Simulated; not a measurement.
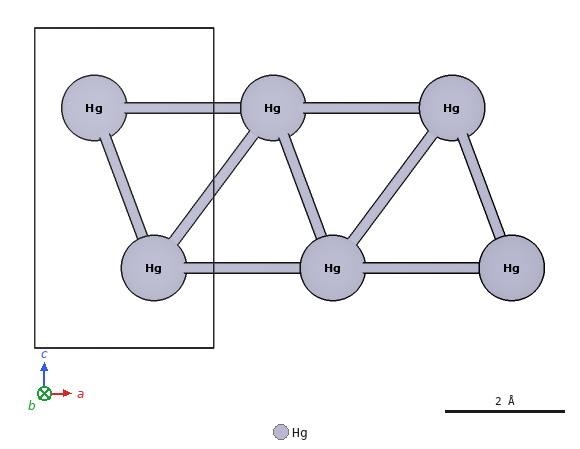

Starting structure of crystalline Hg (built on the hcp type). The picture is a ball-and-stick view of the cell of the calculation, repeated 3 × 1 × 1 with one cell outlined, seen along the b axis.

Case: volume 28.160 Å^3/atom.

These are results of DFT r2SCAN, scalar-relativistic, plane waves, PAW, not measurements.

Input
```yaml
crystal:
  lattice:
    - [3.4751666, 0.0, 0.0]
    - [-1.7375833, 3.009582558, 0.0]
    - [0.0, 0.0, 5.3848804101]
  atoms:
    - { symbol: Hg, position: [0.3333333333, 0.6666666667, 0.75] }
    - { symbol: Hg, position: [0.6666666667, 0.3333333333, 0.25] }
basis:
  ecutwfc: 600
  ecutrho_ratio: 5
kpoints:
  mp_grid: { grid: [14, 14, 8] }
hamiltonian:
  xc: r2scan
scf:
  occupations: { method: gaussian, width: 0.05 }
output:
  forces: true
  stress: true
  eigenvalues: true
relax:
  f_tol: 0.01
  max_steps: 40
  cell: { stress_tol: 0.1, fix: [volume] }
```

Q: What does the optimiser find from here?

A: The energy falls by 0.1 meV per atom in 2 accepted moves (3 points after the start). All forces vanish by symmetry, so only the cell relaxes. Pressure: 0.00 GPa at the start and −0.03 GPa at the end. At 1 point the geometry stayed and the basis and grid were re-selected for the new cell (energy shift of less than 0.05 meV per atom at most each time). The atoms keep their places relative to the cell (all moves are under 0.005 Å). The drawn cell changes at constant volume: a = b 3.475 → 3.462 Å (−0.4 %), c 5.385 → 5.426 Å (+0.8 %). Near-neighbour distances that change, for instance: Hg1–Hg1 3.475 → 3.462 Å, Hg1–Hg2 3.358 → 3.370 Å. The space group stays P6_3/mmc (No. 194). The run took of the order of 110 core-seconds on a shared host.

Final geometry:

```
CELL_PARAMETERS angstrom
3.46207 0.00000 0.00000
-1.73104 2.99824 0.00000
0.00000 0.00000 5.42569
ATOMIC_POSITIONS crystal
Hg 0.33333 0.66667 0.75000
Hg 0.66667 0.33333 0.25000
```
